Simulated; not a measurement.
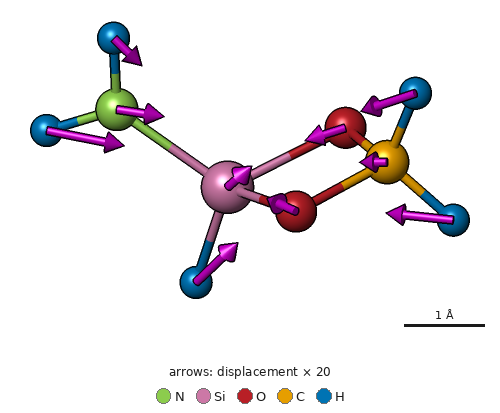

This is a relaxation of CH₅NO₂Si. The starting structure is drawn; purple arrows show the displacements, magnified 20 times. The two geometries are superimposed by the best rigid fit.

Style: ball-and-stick. Shown at a tilt.

The start comes from PBE-D4/def2-SVP.

The calculation used RKS PBE0-D4/def2-TZVP. Settings: force threshold 0.005 eV/Å; at most 150 steps.

Question: Atoms of which element are displaced furthest, and by how much?

Answer: Hydrogen: up to 0.051 Å, against 0.032 Å for nitrogen.

Question: What did the optimiser do to the structure, and how much energy did it gain?

Answer: An H atom moves most after the best rigid fit: 0.051 Å. Largest moves by element: H 0.051 Å, N 0.032 Å, O 0.029 Å, Si 0.025 Å, C 0.019 Å. Some distances before and after: O–Si 1.714 → 1.670 Å, N–Si 1.703 → 1.680 Å, C–H 1.116 → 1.095 Å, H–Si 1.496 → 1.478 Å. After 4 accepted moves (5 points after the start) the energy has fallen by 0.096 eV. Largest force component: 1.1 eV/Å at the start, 0.0022 eV/Å at the end. The line search rejected the trial step at point 4 of the run, counted from 0. The run took 14 s on 4 threads of AMD EPYC 9B14 (shared host).
